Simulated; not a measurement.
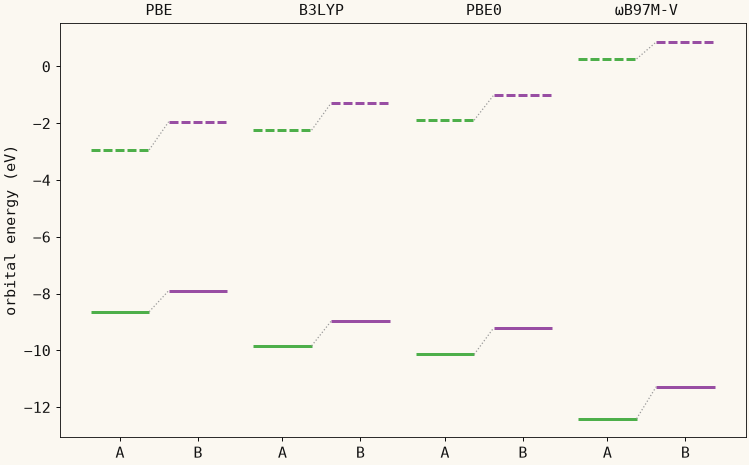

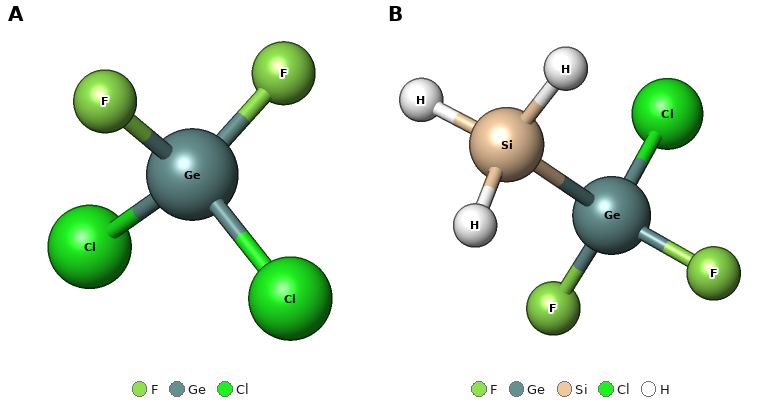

One change: A, GeCl₂F₂ (SMILES [F][Ge]([F])([Cl])[Cl]), becomes B, GeSiH₃ClF₂ (SMILES [F][Ge]([F])([SiH3])[Cl]). Cl on Ge is replaced by SiH₃. HOMO (solid) and LUMO (dashed) computed in def2-TZVPP at PBE0-D4/def2-TZVP geometries, both minima by their frequencies, gas phase. Empty levels above zero depend strongly on the basis.

### What does the change do to HOMO and LUMO?

PBE: the HOMO rises by 0.74 eV, the LUMO rises by 0.99 eV, and the separation goes from 5.70 to 5.95 eV. B3LYP: the HOMO rises by 0.87 eV, the LUMO rises by 0.95 eV, and the separation goes from 7.60 to 7.68 eV. PBE0: the HOMO rises by 0.93 eV, the LUMO rises by 0.88 eV, and the separation goes from 8.25 to 8.20 eV. ωB97M-V: the HOMO rises by 1.12 eV, the LUMO rises by 0.59 eV, and the separation goes from 12.67 to 12.14 eV.

### Do the functionals agree on the effect?

They agree on the direction for both levels; the HOMO shift lies between 0.74 and 1.12 eV and the LUMO shift between 0.59 and 0.99 eV, while the separations themselves differ by up to 7.0 eV between functionals.
